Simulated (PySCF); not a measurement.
## Electronic structure of C2H9FSSi2 (SMILES CSC[SiH2][SiH2]F) in real space

```yaml
atoms:
  - { symbol: C, position_ang: [2.8765, 0.5342, -0.5981] }
  - { symbol: S, position_ang: [1.3369, 0.5125, 0.3652] }
  - { symbol: C, position_ang: [0.4391, -0.7796, -0.5448] }
  - { symbol: Si, position_ang: [-1.2949, -1.0311, 0.2155] }
  - { symbol: Si, position_ang: [-2.4996, 0.9338, 0.1008] }
  - { symbol: F, position_ang: [-4.0255, 0.5380, 0.4604] }
  - { symbol: H, position_ang: [3.5235, 1.2779, -0.1445] }
  - { symbol: H, position_ang: [2.6574, 0.8068, -1.6276] }
  - { symbol: H, position_ang: [3.3449, -0.4460, -0.5533] }
  - { symbol: H, position_ang: [0.3824, -0.4691, -1.5879] }
  - { symbol: H, position_ang: [1.0283, -1.6932, -0.4889] }
  - { symbol: H, position_ang: [-1.0822, -1.5352, 1.5793] }
  - { symbol: H, position_ang: [-1.8629, -2.1515, -0.5564] }
  - { symbol: H, position_ang: [-2.6384, 1.5382, -1.2240] }
  - { symbol: H, position_ang: [-2.1899, 1.9723, 1.0766] }
```

Geometry: GFN2-xTB.

These are results of PySCF, PBE0/def2-SVPD, SCF density, gas phase, not measurements.

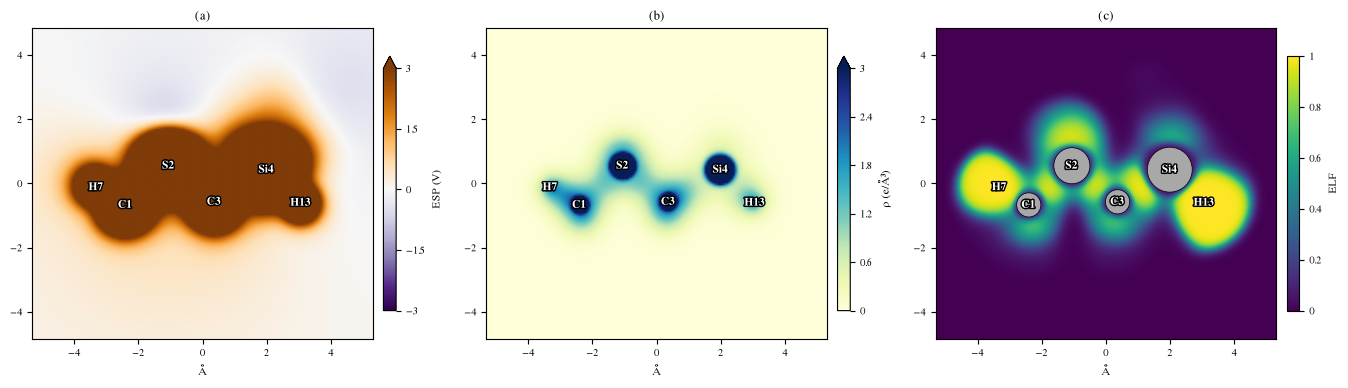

Figure 1. (a) electrostatic potential; (b) total electron density; (c) ELF on the plane of atoms C3, Si4 and H13. Grey discs cover the atomic cores in the ELF map.

What do the fields say about this system?

- Atoms in the plane: C, S, Si and H.
- C–S (1.82 Å): the density is about 1.2 e/Å³ at the midpoint; the ELF peaks at about 0.95 between the atoms (localised, covalent bonding).
- C–Si (1.91 Å): ρ at the midpoint is about 0.9 e/Å³; the ELF peaks at about 0.95 between the atoms: localised, covalent bonding.
- C–H (1.09 Å): ρ at the midpoint is about 2 e/Å³; the ELF climbs to about 1 towards the hydrogen, as it does in any bond to H: an ordinary covalent bond to hydrogen.
- Si–H (1.47 Å): ρ is about 0.77 e/Å³ halfway; the ELF climbs to about 1 towards the hydrogen.
- The ELF also peaks beside S2, away from the bonds: lone-pair regions.
- In this plane, outside the dense part of the molecule, the potential is most negative (−0.5 V) near S2.

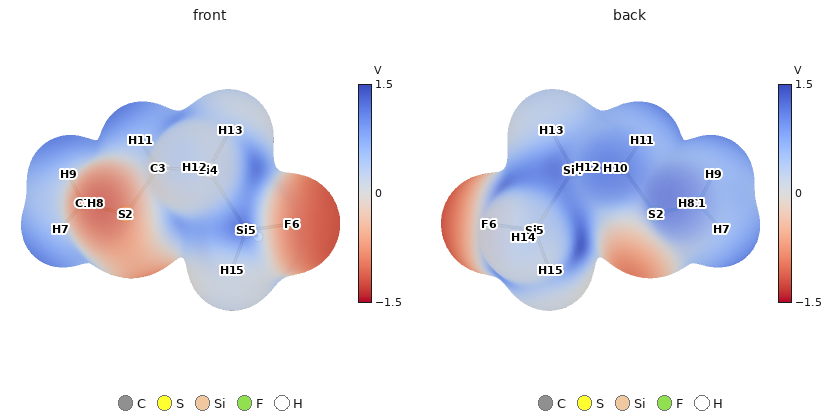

Figure 2. The electrostatic potential painted on the density surface at 0.002 e/bohr³, seen from the front and from behind; red is negative and blue positive.

Which sites attract a positive test charge, and which a negative one?

A positive charge is drawn to the negative regions and a negative charge to the positive ones. The most negative region (about −1.2 V, or −28 kcal/mol for a unit charge) lies over F6, the most positive (about +1.2 V, or +28 kcal/mol for a unit charge) over Si4 and Si5.

What dipole moment does the calculation give?

Its dipole moment is 3.24 D.

The TDDFT PBE0/def2-SVPD run behind this (15 atoms in its input) took 76 s (wall time) on one thread of Arm Neoverse N1, with a peak memory of 0.86 GiB. The host was shared with other jobs, which can slow a run.
